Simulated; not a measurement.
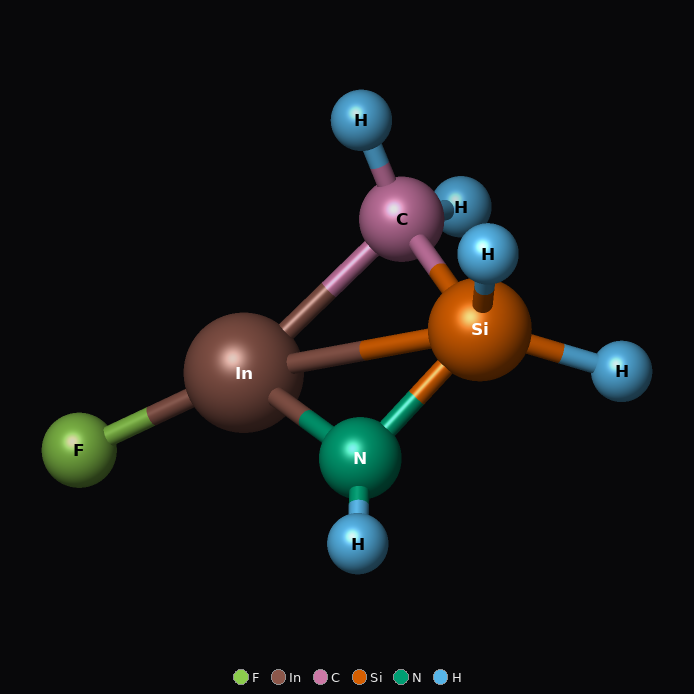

The picture shows the input geometry.

Input:

```yaml
crystal:
  periodic: [false, false, false]
  atoms:
    - {symbol: F, position_ang: [0.741476, -1.474584, -3.181376]}
    - {symbol: In, position_ang: [0.485626, -0.746406, -1.406308]}
    - {symbol: C, position_ang: [1.032172, -0.412585, 0.661300]}
    - {symbol: Si, position_ang: [-0.558063, 0.602889, 0.828497]}
    - {symbol: N, position_ang: [-1.101665, 0.416116, -0.795673]}
    - {symbol: H, position_ang: [1.086735, -1.337493, 1.235724]}
    - {symbol: H, position_ang: [1.972292, 0.130091, 0.762356]}
    - {symbol: H, position_ang: [-1.459213, 0.022497, 1.867283]}
    - {symbol: H, position_ang: [-0.259931, 2.007037, 1.237509]}
    - {symbol: H, position_ang: [-1.939439, 0.792451, -1.209312]}
basis:
  gaussian: {orbitals: def2-SVP}
hamiltonian: {xc: {name: PBE}}
md: {timestep: 1 fs, n_steps: 20, ensemble: nve, temperature: 1500, initial_velocities: maxwell_boltzmann, seed: 42}
```

Command:

```sh
dft run in.yaml --threads 4 --pin off --events-out ev --progress --plain --max-ram 10444MiB
```

Result (its end):

```
mean field -18360.11918812 eV, -674.7219352277 hartree, gradient 1.5e-5 eV, S^2 0.000000; 1 other end points of the search recorded, 0 dependent functions left out
the calculation of the forces begins
reference -18360.11923925 eV, -674.7219371065 hartree; 31, 31 occupied and 80, 80 virtual orbitals, 1280 factors
md step    20: t =    20.00 fs  T =   640.6 K  F+E_penalty+E_count = -18360.11918812 eV  E_kin = 0.662469 eV  conserved = -18359.45671932 eV  (33 SCF iters)
Total energy: -18360.11923925 eV, -674.7219371065 hartree
Atom 0 at     0.583975    -1.354770    -3.341909 Å, force     0.083925     0.062213     0.612829 eV/Å
Atom 1 at     0.547978    -0.806092    -1.415266 Å, force    -0.575057     0.894763     0.181258 eV/Å
Atom 2 at     1.073495    -0.358886     0.703978 Å, force    -2.891336    -2.310893     1.257700 eV/Å
Atom 3 at    -0.693380     0.763411     0.932779 Å, force     1.311318    -2.923581    -2.463694 eV/Å
Atom 4 at    -1.145817     0.364473    -0.766923 Å, force     2.429896    -1.751083     2.825757 eV/Å
Atom 5 at     0.800492    -1.461066     1.217672 Å, force     1.147354     2.546131    -0.854010 eV/Å
Atom 6 at     2.077069     0.005777     0.916544 Å, force     0.544296    -0.000148     0.258249 eV/Å
Atom 7 at    -1.550312     0.138730     1.996931 Å, force     0.006688    -0.152808     0.052700 eV/Å
Atom 8 at    -0.514901     2.127502     1.320595 Å, force     0.348548     1.509175     0.239408 eV/Å
Atom 9 at    -1.654303     0.949329    -1.325774 Å, force    -2.405633     2.126231    -2.110197 eV/Å
Dipole moment:     0.207493     0.113598     0.373075 e Å
```

The run converged.

The run behind this (10 atoms in its input) took 24 s (wall time) on 4 threads of Arm Neoverse V2. The host was shared, so the time is rough. The program was a development build.
